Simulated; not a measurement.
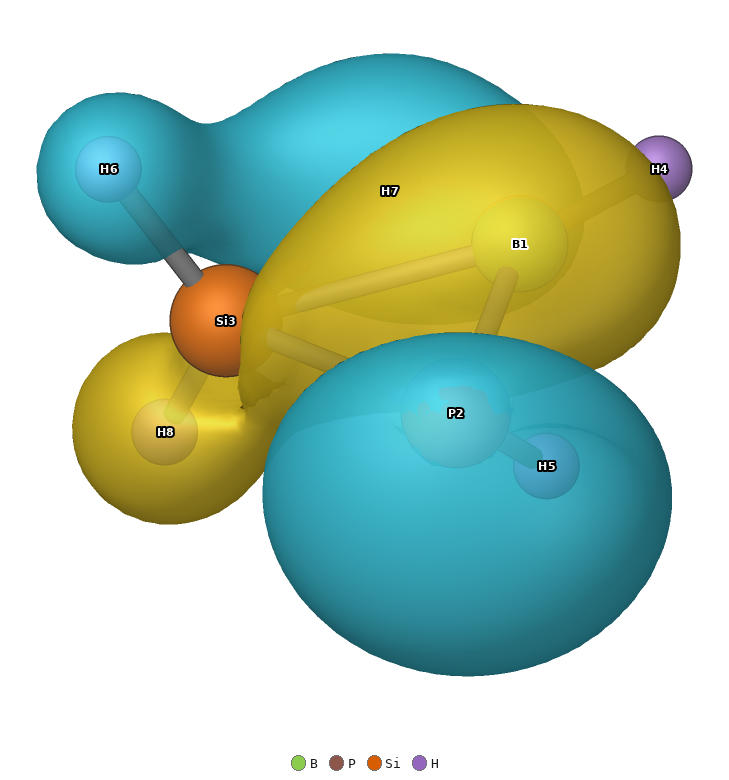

Figure 1: BH5PSi (charge +1). The HOMO−1 at ±0.08 Å⁻³ᐟ² (yellow and cyan are the two phases), seen at a tilt.

Geometry: PBE0-D3(BJ)/def2-SVP.

These are results of isolated molecule in a Gaussian basis; Kohn-Sham density functional theory, functional PBE0, not measurements.

```csv
atom,x (Å),y (Å),z (Å)
B,-0.5058,-0.4403,1.1124
P,0.2357,-0.5110,-0.5867
Si,1.5640,-1.1246,1.0981
H,-1.5726,-0.1786,1.5905
H,-0.6610,-1.5885,-0.0015
H,2.4796,-0.0725,1.5855
H,0.2260,-0.8612,2.1449
H,1.7749,-2.5416,1.4633
```

> Describe this orbital and give its energy.

It lies mainly on P2 (about 55 %), B1 (about 20 %), Si3 (about 10 %) and H7 (about 10 %). Its energy is −14.65 eV.

The run behind this (8 atoms in its input) took 3.3 s of wall time on one thread of Intel Xeon 6975P-C (Granite Rapids). The host was shared with other jobs. The program was a development build.
